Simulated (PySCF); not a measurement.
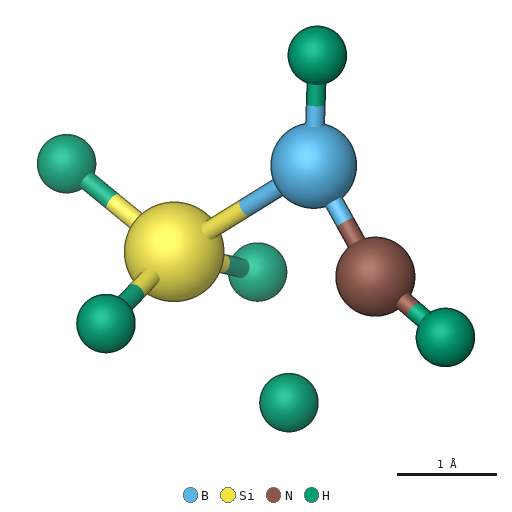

(Drawn from a calculation with PySCF.)

Rendered structure (ball-and-stick style). Every bond is drawn as one stick, whatever its order.

Geometry: start.

Give the formula.

Answer. BH₆NSi, 9 atoms: 1 boron, 6 hydrogen, 1 nitrogen and 1 silicon. Judged by distances it falls into 2 fragments: BH5NSi, H.

How many bonds of each kind are drawn?

Answer. 3 Si–H, 1 B–Si, 1 B–H, 1 B–N, 1 N–H. Sticks follow a distance rule.

Timing: the PBE0-D4/def2-SVP run behind this (9 atoms in its input) took 56 s of wall time on 4 threads of Arm Neoverse V1. The host was shared, so the time is rough.
